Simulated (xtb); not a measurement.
# Geometry relaxation, with input and output: C3H9AsOSi (part 4 of 4)

The same run, continued: C3H9AsOSi, SMILES C1C[AsH][SiH2]CO1; GFN2-xTB (xtb 6.7.1 later snapshot). 

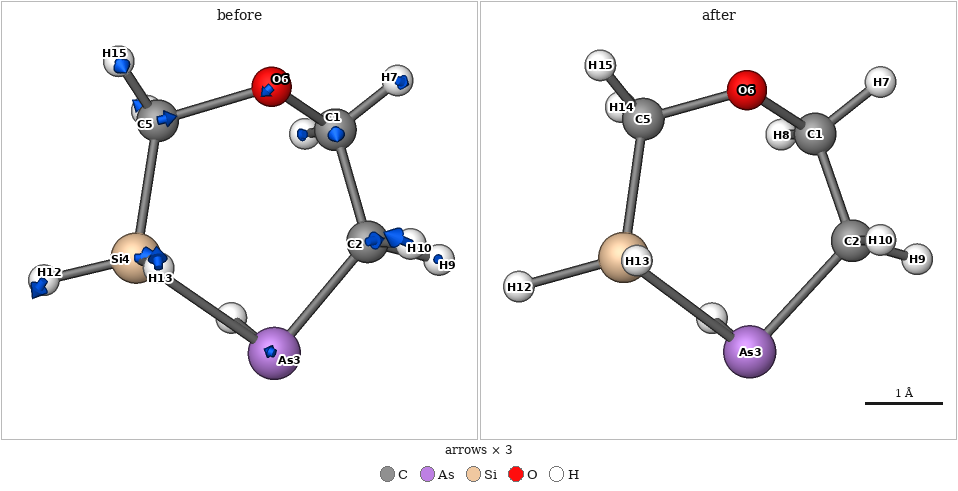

Figure 1. Before (left) and after (right) the relaxation, at one scale (ball-and-stick view, seen at a tilt). The blue arrows give the displacements, magnified 3 times. The energy falls by 44.7 kcal/mol in 12 geometry steps. The atom that moves furthest after the best rigid fit is H10 (0.17 Å). Largest moves by element: H 0.17 Å, Si 0.13 Å, C 0.10 Å, O 0.07 Å, As 0.06 Å. Among the contacts that change: Si4–H12 1.266 → 1.470 Å, Si4–H13 1.624 → 1.470 Å, C5–O6 1.569 → 1.423 Å, C1–H8 0.990 → 1.104 Å. Among the angles that change: H9–C2–H10 92.3° → 107.1°, O6–C5–H14 100.9° → 109.4°, As3–Si4–H13 102.9° → 111.3°. (Atoms are counted from 1 in the order of the input.)

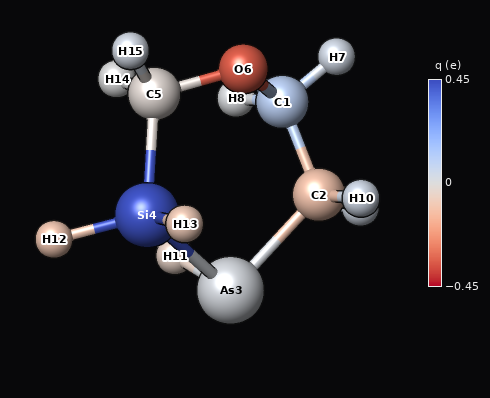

Figure 2. Mulliken charges, as the colour of each atom (ball-and-stick view, seen at a tilt; atoms are numbered from 1 in the order of the input). By element: C −0.11 to +0.10, As +0.02, Si +0.43, O −0.34 and H −0.10 to +0.04 e.

This output came from the following input.

**Input (struc.xyz)**
```
15
C3H9AsOSi
C      0.81397000     0.74179000    -1.02074000
C      1.56525000     0.31649000     0.33954000
As     1.09697000    -1.32221000     1.22013000
Si    -1.26416000    -0.82032000     1.12610000
C     -1.53302000     0.17986000    -0.44759000
O     -0.44083000     1.28581000    -0.66478000
H      1.25709000     1.60937000    -1.40279000
H      0.77465000    -0.03071000    -1.63801000
H      2.69047000     0.21412000    -0.01608000
H      1.79403000     1.09136000     0.97544000
H      0.87623000    -2.13464000    -0.09878000
H     -2.14135000    -1.73094000     1.17915000
H     -1.46785000     0.19878000     2.37398000
H     -1.36241000    -0.45126000    -1.31969000
H     -2.43307000     0.73860000    -0.58737000
```

**File xtb.inp**
```
$chrg 0
$spin 0
$opt
   engine=rf
$end
```

Launched with:
```bash
xtb --input xtb.inp -o tight --gfn 2 -P 1 -- struc.xyz | tee struc.out
```

**Results in brief**

| quantity | value |
| --- | --- |
| outcome | converged |
| electrons treated | 36 |
| total energy | −19.158627 hartree |
| dispersion energy | −0.012262 hartree |
| basis functions | 45 |
| HOMO | −9.79 eV |
| LUMO | −5.42 eV |
| dipole moment | 0.70 D |
| hardware | 1 thread of Arm Neoverse V2, 24 GiB of memory available, shared host |
| peak memory | 0.072 GiB |

**Remarks**

Settings noted for this run: method = gfn2-xtb; task = optimise; x = {"opt_engine": "rf"}; opt_level = tight; partner = base.

Cost: the xtb run behind this (15 atoms in its input) needed 0.11 s of wall time on one thread of Arm Neoverse V2. The machine was shared with other jobs.
